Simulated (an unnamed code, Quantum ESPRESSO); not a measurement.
# Re(0001), 4 layers, one monolayer of S on fcc sites: capacitance across a vacuum gap, part 2 of 6

How does the Fermi level of Re(0001), 4 layers, one monolayer of S on fcc sites move as charge is added against a counter-electrode?

Quantum ESPRESSO 7.5; plane-wave DFT, PBE, GBRV ultrasoft pseudopotentials; geometry by the unnamed code with PAW datasets.

So far. Step 2 (Relaxation with the unnamed code): The relaxation lowers the energy by 63 meV an atom. Held were the atoms numbered 1 and 2; the forces quoted are those on the free ones.

## Step 3: Self-consistent run: charge -0.0198 e

ESM with bc3 puts vacuum below and a metal electrode at the cell's upper end, z = c/2, which holds the counter charge and sets the zero of potential. tot_charge counts missing electrons, so a negative value adds electrons. The energies and forces that the log prints for charged cells are not used here.

Level of this step: plane-wave DFT, PBE, GBRV ultrasoft pseudopotentials (Quantum ESPRESSO 7.5).

The input, q0.in:

```
&control
  prefix = 'q0'
  outdir = './out'
  pseudo_dir = './pseudo'
  calculation = 'scf'
  tprnfor = .true.
/
&system
  ibrav = 0
  nat = 5
  ntyp = 2
  ecutwfc = 40
  ecutrho = 200
  occupations = 'smearing'
  smearing = 'mv'
  degauss = 0.02
  assume_isolated = 'esm'
  esm_bc = 'bc3'
  tot_charge = -0.0198
/
&electrons
  conv_thr = 1e-08
  mixing_beta = 0.4
  electron_maxstep = 120
  mixing_mode = 'local-TF'
/
ATOMIC_SPECIES
  Re  186.2070  re_pbe_v1.2.uspp.F.UPF
  S   32.0600  s_pbe_v1.4.uspp.F.UPF
CELL_PARAMETERS angstrom
  2.75999999997399 0.00000000000000 0.00000000000000
  1.37999999998699 2.39023011442253 0.00000000000000
  0.00000000000000 0.00000000000000 24.68610000000000
ATOMIC_POSITIONS crystal
  Re  0.666666666667 0.666666666667 -0.132045654187
  Re  -0.000000000000 -0.000000000000 -0.041764078687
  Re  0.666666666667 0.666666666667 0.048762137712
  Re  -0.000000000000 -0.000000000000 0.142826492275
  S   0.333333333333 0.333333333333 0.212917075756
K_POINTS automatic
  12 12 1 0 0 0
```

Run with:

```sh
> OMP_NUM_THREADS=1 mpirun -n 4 pw.x -nk 4 -in q0.in > q0.out
```

Output:

```text
Program PWSCF v.7.5 starts
[citation notice left out]

     Parallel version (MPI & OpenMP), running on       4 processor cores
     Number of MPI processes:                 4
     Threads/MPI process:                     1

     MPI processes distributed on     1 nodes
[...]
Current dimensions of program PWSCF are:
     Max number of different atomic species (ntypx) = 10
     Max number of k-points (npk) =  40000
     Max angular momentum in pseudopotentials (lmaxx) =  4
     Message from routine setup:
     using ibrav=0 with symmetry is DISCOURAGED, use correct ibrav instead

     K-points division:     npool     =       4
     Subspace diagonalization in iterative solution of the eigenvalue problem:
     a serial algorithm will be used

     G-vector sticks info
     --------------------
     sticks:   dense  smooth     PW     G-vecs:    dense   smooth      PW
     Sum         379     301     97                52571    37675    6947

     Using Slab Decomposition

     bravais-lattice index     =            0
     lattice parameter (alat)  =       5.2156  a.u.
     unit-cell volume          =    1099.0005 (a.u.)^3
     number of atoms/cell      =            5
     number of atomic types    =            2
     number of electrons       =        66.02
     number of Kohn-Sham states=           40
     kinetic-energy cutoff     =      40.0000  Ry
     charge density cutoff     =     200.0000  Ry
     scf convergence threshold =      1.0E-08
     mixing beta               =       0.4000
     number of iterations used =            8  local-TF  mixing
     Exchange-correlation=  SLA  PW   PBX  PBC
                           (   1   4   3   4   0   0   0)

     Effective Screening Medium Method
     =================================
     Boundary Conditions: Vacuum-Slab-Metal
     total charge in unit cell        =  -0.0198
     grid points for fit at edges     =        4

     celldm(1)=   5.215644  celldm(2)=   0.000000  celldm(3)=   0.000000
     celldm(4)=   0.000000  celldm(5)=   0.000000  celldm(6)=   0.000000

     crystal axes: (cart. coord. in units of alat)
               a(1) = (   1.000000   0.000000   0.000000 )
               a(2) = (   0.500000   0.866025   0.000000 )
               a(3) = (   0.000000   0.000000   8.944239 )

     reciprocal axes: (cart. coord. in units 2 pi/alat)
               b(1) = (  1.000000 -0.577350  0.000000 )
               b(2) = (  0.000000  1.154701  0.000000 )
               b(3) = (  0.000000  0.000000  0.111804 )

     PseudoPot. # 1 for Re read from file:
     ./pseudo/re_pbe_v1.2.uspp.F.UPF
     Pseudo is Ultrasoft + core correction, Zval = 15.0
     Generated by new atomic code, or converted to UPF format
     Using radial grid of  981 points,  8 beta functions with:
                l(1) =   0
                l(2) =   0
                l(3) =   1
                l(4) =   1
                l(5) =   2
                l(6) =   2
                l(7) =   3
                l(8) =   3
     Q(r) pseudized with  8 coefficients,  rinner =    1.150   1.150   1.150
                                                       1.150   1.150   1.150
                                                       1.150

     PseudoPot. # 2 for S  read from file:
     ./pseudo/s_pbe_v1.4.uspp.F.UPF
     Pseudo is Ultrasoft + core correction, Zval =  6.0
     Generated by new atomic code, or converted to UPF format
     Using radial grid of  907 points,  6 beta functions with:
                l(1) =   0
                l(2) =   0
                l(3) =   1
                l(4) =   1
                l(5) =   2
                l(6) =   2
     Q(r) pseudized with  8 coefficients,  rinner =    1.300   1.300   1.300
                                                       1.300   1.300

     atomic species   valence    mass     pseudopotential
     Re               15.00   186.20700     Re( 1.00)
     S                 6.00    32.06000     S ( 1.00)

      6 Sym. Ops. (no inversion) found

   Cartesian axes

     site n.     atom                  positions (alat units)
         1        Re     tau(   1) = (   1.0000000   0.5773503  -1.1810479  )
         2        Re     tau(   2) = (  -0.0000000  -0.0000000  -0.3735479  )
         3        Re     tau(   3) = (   1.0000000   0.5773503   0.4361402  )
         4        Re     tau(   4) = (   0.0000000   0.0000000   1.2774743  )
         5        S      tau(   5) = (   0.5000000   0.2886751   1.9043812  )

     number of k points=    19  Marzari-Vanderbilt smearing, width (Ry)=  0.0200
                       cart. coord. in units 2pi/alat
        k(    1) = (   0.0000000   0.0000000   0.0000000), wk =   0.0138889
        k(    2) = (   0.0000000   0.0962250   0.0000000), wk =   0.0833333
        k(    3) = (   0.0000000   0.1924501   0.0000000), wk =   0.0833333
        k(    4) = (   0.0000000   0.2886751   0.0000000), wk =   0.0833333
        k(    5) = (   0.0000000   0.3849002   0.0000000), wk =   0.0833333
        k(    6) = (   0.0000000   0.4811252   0.0000000), wk =   0.0833333
        k(    7) = (   0.0000000  -0.5773503   0.0000000), wk =   0.0416667
        k(    8) = (   0.0833333   0.1443376   0.0000000), wk =   0.0833333
        k(    9) = (   0.0833333   0.2405626   0.0000000), wk =   0.1666667
        k(   10) = (   0.0833333   0.3367877   0.0000000), wk =   0.1666667
[...]
k(   19) = (   0.3333333  -0.5773503   0.0000000), wk =   0.0277778

     Dense  grid:    52571 G-vectors     FFT dimensions: (  24,  24, 216)

     Smooth grid:    37675 G-vectors     FFT dimensions: (  24,  24, 192)

     Initial potential from superposition of free atoms

     starting charge      63.9998, renormalised to      66.0198

     negative rho (up, down):  5.211E-01 0.000E+00
     Starting wfcs are   56 randomized atomic wfcs

     Self-consistent Calculation

     iteration #  1     ecut=    40.00 Ry     beta= 0.40
     Davidson diagonalization with overlap
     c_bands:  1 eigenvalues not converged
     ethr =  1.00E-02,  avg # of iterations =  5.6

     negative rho (up, down):  5.176E-01 0.000E+00

     total energy              =    -787.38305258 Ry
     estimated scf accuracy    <     380.58021881 Ry

     iteration #  2     ecut=    40.00 Ry     beta= 0.40
[...]
total energy              =    -786.72437619 Ry
     estimated scf accuracy    <       7.99957124 Ry

     iteration #  9     ecut=    40.00 Ry     beta= 0.40
[...]
negative rho (up, down):  5.400E-01 0.000E+00

[...]
total energy              =    -786.65826597 Ry
     estimated scf accuracy    <       4.62732131 Ry

     iteration # 10     ecut=    40.00 Ry     beta= 0.40
[...]
negative rho (up, down):  5.319E-01 0.000E+00

[...]
total energy              =    -786.50811765 Ry
     estimated scf accuracy    <       3.14165270 Ry

     iteration # 11     ecut=    40.00 Ry     beta= 0.40
[...]
negative rho (up, down):  5.364E-01 0.000E+00

[...]
total energy              =    -786.64310023 Ry
     estimated scf accuracy    <       2.34475379 Ry

     iteration # 12     ecut=    40.00 Ry     beta= 0.40
[...]
negative rho (up, down):  5.301E-01 0.000E+00

[...]
total energy              =    -786.60199085 Ry
     estimated scf accuracy    <       2.37006046 Ry

[... 27 further iterations ...]
     iteration # 40     ecut=    40.00 Ry     beta= 0.40
[...]
negative rho (up, down):  5.319E-01 0.000E+00

[...]
total energy              =    -786.63525833 Ry
     estimated scf accuracy    <       0.00000060 Ry

     iteration # 41     ecut=    40.00 Ry     beta= 0.40
[...]
negative rho (up, down):  5.319E-01 0.000E+00

[...]
total energy              =    -786.63525261 Ry
     estimated scf accuracy    <       0.00000036 Ry

     iteration # 42     ecut=    40.00 Ry     beta= 0.40
[...]
negative rho (up, down):  5.319E-01 0.000E+00

[...]
total energy              =    -786.63522205 Ry
     estimated scf accuracy    <       0.00000052 Ry

     iteration # 43     ecut=    40.00 Ry     beta= 0.40
[...]
negative rho (up, down):  5.319E-01 0.000E+00

[...]
total energy              =    -786.63523841 Ry
     estimated scf accuracy    <       0.00000019 Ry

     iteration # 44     ecut=    40.00 Ry     beta= 0.40
[...]
negative rho (up, down):  5.319E-01 0.000E+00

[...]
total energy              =    -786.63523423 Ry
     estimated scf accuracy    <       0.00000051 Ry

     iteration # 45     ecut=    40.00 Ry     beta= 0.40
[...]
negative rho (up, down):  5.319E-01 0.000E+00

[...]
total energy              =    -786.63522559 Ry
     estimated scf accuracy    <       0.00000036 Ry

     iteration # 46     ecut=    40.00 Ry     beta= 0.40
[...]
negative rho (up, down):  5.319E-01 0.000E+00

[...]
total energy              =    -786.63522947 Ry
     estimated scf accuracy    <       0.00000015 Ry

     iteration # 47     ecut=    40.00 Ry     beta= 0.40
[...]
negative rho (up, down):  5.319E-01 0.000E+00

[...]
total energy              =    -786.63522573 Ry
     estimated scf accuracy    <       0.00000007 Ry

     iteration # 48     ecut=    40.00 Ry     beta= 0.40
[...]
negative rho (up, down):  5.319E-01 0.000E+00

[...]
total energy              =    -786.63522872 Ry
     estimated scf accuracy    <       0.00000003 Ry

     iteration # 49     ecut=    40.00 Ry     beta= 0.40
[...]
negative rho (up, down):  5.319E-01 0.000E+00

[...]
End of self-consistent calculation

          k = 0.0000 0.0000 0.0000 (  4665 PWs)   bands (ev):

   -81.5979 -81.1383 -81.0834 -81.0249 -43.7123 -43.3787 -43.0126 -43.0126
   -42.9843 -42.5369 -42.5086 -42.5086 -42.4274 -42.4274 -42.3343 -42.3343
   -18.0636 -10.6108  -9.7696  -8.5121  -7.7465  -5.1795  -3.8867  -3.8867
    -3.8698  -3.0828  -2.8729  -2.8729  -2.8216  -2.6323  -2.6323  -2.1215
    -2.1215  -1.0683  -1.0683  -0.9932  -0.1797  -0.1797   0.9967   1.0015

          k = 0.0000 0.0962 0.0000 (  4677 PWs)   bands (ev):

   -81.5928 -81.1326 -81.0782 -81.0212 -43.6963 -43.3648 -43.0851 -43.0279
   -42.9793 -42.5821 -42.5439 -42.5259 -42.4709 -42.4413 -42.3897 -42.3463
   -17.9173 -10.3389  -9.5126  -8.2527  -7.4628  -5.2621  -4.3035  -3.8640
    -3.7173  -3.3507  -3.1921  -2.8144  -2.7783  -2.6555  -2.4291  -2.1611
    -1.9287  -1.5522  -1.2448  -1.2020  -0.2594  -0.2150   0.9830   1.0405

          k = 0.0000 0.1925 0.0000 (  4703 PWs)   bands (ev):

   -81.5788 -81.1172 -81.0635 -81.0111 -43.6533 -43.3375 -43.2518 -43.0695
   -42.9979 -42.7328 -42.6573 -42.5751 -42.5726 -42.4892 -42.4796 -42.3793
   -17.4930  -9.5900  -8.8315  -7.6228  -6.7366  -5.7884  -4.6154  -4.3772
    -3.8972  -3.7170  -3.3964  -3.2188  -2.9783  -2.3530  -2.1442  -2.1085
    -1.9041  -1.6651  -1.5486  -1.0331  -0.4262  -0.3519   0.9029   0.9157

          k = 0.0000 0.2887 0.0000 (  4697 PWs)   bands (ev):

   -81.5596 -81.0961 -81.0430 -80.9979 -43.5990 -43.5074 -43.2707 -43.1257
   -43.0880 -42.9204 -42.8266 -42.7206 -42.6348 -42.5361 -42.5317 -42.4246
   -16.8339  -8.6365  -8.0645  -7.2846  -6.4746  -6.1554  -5.0223  -4.7944
    -4.3513  -3.9905  -3.5659  -3.4709  -3.1827  -2.6279  -2.4648  -1.9433
    -1.3828  -1.1086  -0.8216  -0.4132  -0.0905   0.1425   0.9652   1.0240

          k = 0.0000 0.3849 0.0000 (  4721 PWs)   bands (ev):

   -81.5404 -81.0748 -81.0214 -80.9857 -43.7367 -43.5535 -43.2807 -43.2503
   -43.1813 -43.0713 -42.9724 -42.7728 -42.6956 -42.5835 -42.5818 -42.4700
   -16.0225  -8.6669  -7.5339  -7.3996  -6.8075  -6.2871  -5.3597  -5.1246
    -4.7940  -4.2789  -3.8265  -3.0627  -2.7747  -2.5392  -2.1436  -1.7931
    -0.8644  -0.1143   0.2627   0.3013   0.9885   1.2501   1.4851   1.6028

          k = 0.0000 0.4811 0.0000 (  4715 PWs)   bands (ev):

   -81.5263 -81.0592 -81.0042 -80.9780 -43.8993 -43.5555 -43.3890 -43.3329
   -43.2216 -43.1965 -42.9722 -42.7802 -42.7392 -42.6286 -42.6212 -42.5033
   -15.2382  -9.5746  -7.5227  -7.3036  -7.0848  -6.5790  -5.7121  -5.2496
    -4.9314  -4.3521  -4.1103  -2.9333  -2.3503  -2.1652  -1.7584  -0.7573
    -0.4582   0.8893   0.9941   1.4977   1.8554   2.3621   2.4304   2.5435

[...]
the Fermi energy is    -1.1015 ev

!    total energy              =    -786.63522328 Ry
     estimated scf accuracy    <          6.0E-09 Ry
     smearing contrib. (-TS)   =      -0.00140136 Ry
     internal energy E=F+TS    =    -786.63382192 Ry

     The total energy is F=E-TS. E is the sum of the following terms:
     one-electron contribution =  -88927.37914707 Ry
     hartree contribution      =   44449.43449605 Ry
     xc contribution           =    -218.84286868 Ry
     ewald contribution        =   43910.15369778 Ry

     convergence has been achieved in  49 iterations

     negative rho (up, down):  5.319E-01 0.000E+00

     Forces acting on atoms (cartesian axes, Ry/au):

     atom    1 type  1   force =     0.00000000    0.00000000    0.02454015
     atom    2 type  1   force =     0.00000000    0.00000000   -0.02435687
     atom    3 type  1   force =     0.00000000    0.00000000   -0.00015191
     atom    4 type  1   force =     0.00000000    0.00000000   -0.00041797
     atom    5 type  2   force =     0.00000000    0.00000000    0.00028493

     Total force =     0.034580     Total SCF correction =     0.000628

[...]
=------------------------------------------------------------------------------=
   JOB DONE.
=------------------------------------------------------------------------------=
[...]
```

This step gave:

```
Fermi energy                                                   : -1.101 eV
vacuum line at the lower end of the cell, over the Fermi level : 5.084 eV
slope of the potential above                                   : -0.5423 eV/Å
vacuum line at the upper end of the cell, over the Fermi level : 1.102 eV
```

The potential energy, planar mean oscillates, so the rows of the table below give means over windows of 2.29 Å about each position, cut where the curve ends. Its maxima inside the range that stand out by 2 % of the span (Å: eV): -2.2: -2.22, 0.1: -2.21, 2.4: -1.64, 4.5: -7.12, 7.2: 3.72. Its minima: -3.1: -14.5, -1.1: -14.7, 1.4: -14.7, 3.8: -15.6, 5.3: -20.5.

Electrostatic potential energy of an electron; zero at the Fermi level. The potential energy, planar mean by z; means over each step:

```csv
z (Å),"potential energy, planar mean (eV)"
-11.20,5.08
-8.91,5.08
-6.62,5.03
-4.33,-3.33
-2.04,-9.98
0.25,-9.95
2.54,-9.62
4.83,-12.9
7.12,2.91
9.41,2.69
11.70,1.62
```

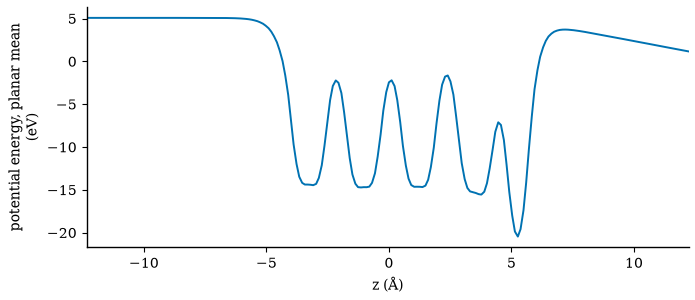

Potential energy, planar mean, plotted against z.

Routines nest. By routine:

```
     routine  calls
       PWSCF      1
   electrons      1
     c_bands     49
     cegterg    245
       h_psi   1539
        fftw  61122
    vloc_psi   1539
    sum_band     49
     mix_rho     49
        newd     50
      calbec   1804
        ffts   5853
h_psi:calbec   1539
  add_vuspsi   1539
```

The run needed 49 iterations to bring the estimated error under 1e-08 Ry.

Inside the slab this potential holds the local part of the pseudopotentials, which can be repulsive at the nuclei; only its value in the vacuum has a meaning of its own.

Gauss's law asks for a slope of 180.95 q/A = -0.543 eV/Å in the gap; the run gives -0.542.

(Part 2 of 6 ends here.)

[Logs are printed without paths, hosts, clocks, repeated set-up lines and the standing remarks that a program may print on its own settings, such as how far it seeks lower states.]

[Hosts, paths, dates, database ids (printed as entryN), source tags and the programs' standing remarks are cut or masked in the printed files.]

[Maps of the electrostatic potential energy from the unnamed code leave out the sawtooth potential of an applied field or a dipole correction, so their vacuum need not be flat; planar profiles and work functions include it.]
